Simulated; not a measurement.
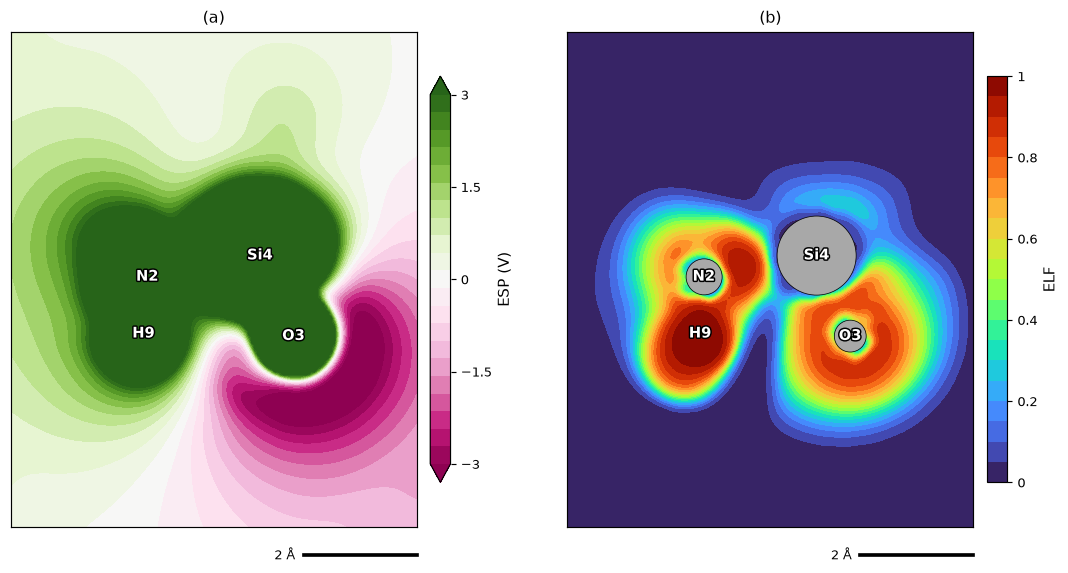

The picture shows: H₆N₂OSi. (a) molecular electrostatic potential; (b) ELF on the plane of atoms N2, Si4 and O3. Grey discs cover the atomic cores in the ELF map.

Geometry: B3LYP/6-31G*.

All numbers below come from an electronic-structure code, isolated molecule in a Gaussian basis; Kohn-Sham density functional theory, functional PBE0.

Input file:

```
crystal:
  periodic: [false, false, false]
  atoms:
    - symbol: "N"
      position_ang: [-0.418230, -0.398227, 0.697615]
    - symbol: N
      position_ang: [-1.365885, -1.126653, -1.872128]
    - symbol: O
      position_ang: [-2.178793, 1.332932, -0.834775]
    - symbol: Si
      position_ang: [-1.855194, -0.049570, -0.227465]
    - symbol: H
      position_ang: [-0.556075, -0.860257, 1.591096]
    - symbol: H
      position_ang: [0.231631, 0.373687, 0.812990]
    - symbol: H
      position_ang: [-2.873380, -1.018593, 0.289110]
    - symbol: H
      position_ang: [-2.059115, -1.827945, -2.136720]
    - symbol: H
      position_ang: [-1.302113, -0.431779, -2.618832]
    - symbol: H
      position_ang: [-0.459578, -1.579396, -1.746800]
basis:
  gaussian:
    orbitals: def2-TZVPD
magnetization:
  spin_polarized: false
  initial_magnetization: 0
hamiltonian:
  xc: {name: PBE0}
output:
  forces: true
  orbitals: {seedname: orbitals}
```

Launched as:

```sh
dft run input.yaml --threads 1 --pin off --max-ram 2610MiB --events-out events.jsonl --progress --plain --runs-dir runs
```

**Describe what can be read from this map.**

The section cuts through N, O, Si and H sites.
Si–O (1.54 Å): the ELF peaks at about 0.80 between the atoms; a polar covalent bond.
N–H (1.02 Å): the ELF climbs to about 1 towards the hydrogen, as it does in any bond to H; a covalent bond by its length.
The ELF also peaks beside O3, away from the bonds: lone-pair regions.
Outside the dense part of the molecule the potential is most negative (−3.7 V) near O3.

Time and hardware: the run behind this (10 atoms in its input) took 7.2 s of wall time on one thread of Intel Xeon Platinum 8488C (Sapphire Rapids). The host was shared, and the program was a development build.
